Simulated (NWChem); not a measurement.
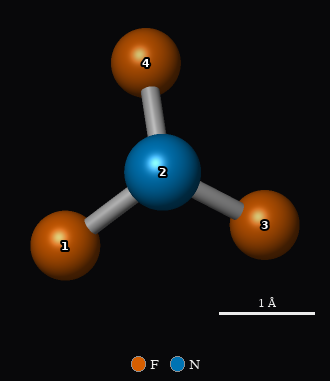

Figure 1. The structure as given in the input (ball-and-stick view, seen at a tilt; atoms are numbered from 1 in the order of the input). Bond lengths as drawn: F–N 1.36 Å.

# Energy and gradient calculation, with input and output: NF$_{3}$

- system: NF$_{3}$, SMILES FN(F)F
- method: PBE/cc-pVTZ, RKS (NWChem 7.3.0)

The geometry comes from this level: PBE0-D4/def2-TZVP.

### The input
```python
from ase.io import read
from ase.calculators.nwchem import NWChem

mol = read('input.xyz')

calc = NWChem(
    label='input',
    theory='dft',
    memory='2200 mb',
    basis='cc-pVTZ',
    basispar='spherical bse',
    dft={'xc': 'xpbe96 cpbe96', 'mult': '1', 'grid': 'fine', 'convergence': 'energy 1e-08', 'iterations': '100', 'mulliken': None},
)
mol.calc = calc

forces = mol.get_forces()
e = mol.get_potential_energy()
print(f"E = {e:.6f} eV")
print("forces (eV/A):")
for s, f in zip(mol.symbols, forces):
    print(f"{s:2s} {f[0]:10.5f} {f[1]:10.5f} {f[2]:10.5f}")
print("dipole (e A):", mol.get_dipole_moment().round(4))
```

### File input.xyz
```
4
F3N gradient
F      0.614010     0.000340     1.066930
N      0.353420    -0.074150    -0.266250
F     -0.636280    -1.006490    -0.312240
F     -0.331150     1.080310    -0.488440
```

### File input.nwi
```
title "input"

permanent_dir input

scratch_dir input

start input

geometry units angstrom nocenter noautosym noautoz
  F  6.1400999999999994e-01 3.4000000000000002e-04 1.0669299999999999e+00
  N  3.5342000000000001e-01 -7.4149999999999994e-02 -2.6624999999999999e-01
  F  -6.3627999999999996e-01 -1.0064900000000001e+00 -3.1224000000000002e-01
  F  -3.3115000000000000e-01 1.0803100000000001e+00 -4.8843999999999999e-01
end

memory 2200 mb

basis spherical bse noprint
   * library cc-pVTZ
end

dft
  xc xpbe96 cpbe96
  mult 1
  grid fine
  convergence energy 1e-08
  iterations 100
  mulliken
end

task dft gradient
```

Machine: 1 thread of Intel Xeon (Granite Rapids), 12 GiB of memory available, shared host.

Launch command:
```bash
export ASE_NWCHEM_COMMAND="nwchem PREFIX.nwi > PREFIX.nwo"
python run.py
```

### Log
```
E = -9630.246587 eV
forces (eV/A):
F     0.36278    0.06592    1.41169
N     1.32993   -0.27932   -1.00206
F    -1.01415   -1.04294   -0.10757
F    -0.67857    1.25629   -0.30205
dipole (e A): [ 0.0042 -0.0008 -0.0031]
```

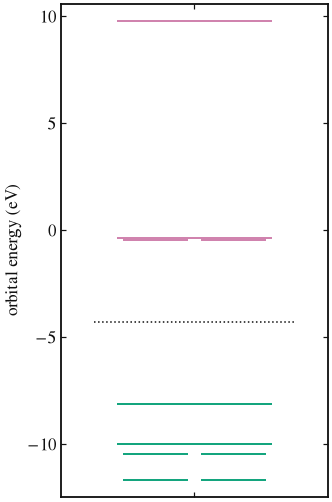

Figure 2. Orbital energies near the frontier; the dotted line parts filled from empty levels, and levels within 0.02 eV of each other stand side by side. Highest filled −8.12 eV, lowest empty −0.46 eV, 7.66 eV apart.

### Key numbers

```json
{"quantity": "outcome", "value": "converged"}
{"quantity": "total energy", "value": "−353.905037 hartree"}
{"quantity": "basis functions", "value": "120"}
{"quantity": "largest force", "value": "1.688 eV/Å"}
{"quantity": "HOMO", "value": "−8.12 eV"}
{"quantity": "LUMO", "value": "−0.46 eV"}
{"quantity": "dipole moment", "value": "0.03 D"}
{"quantity": "wall time", "value": "23 s"}
{"quantity": "peak memory", "value": "0.13 GiB"}
```
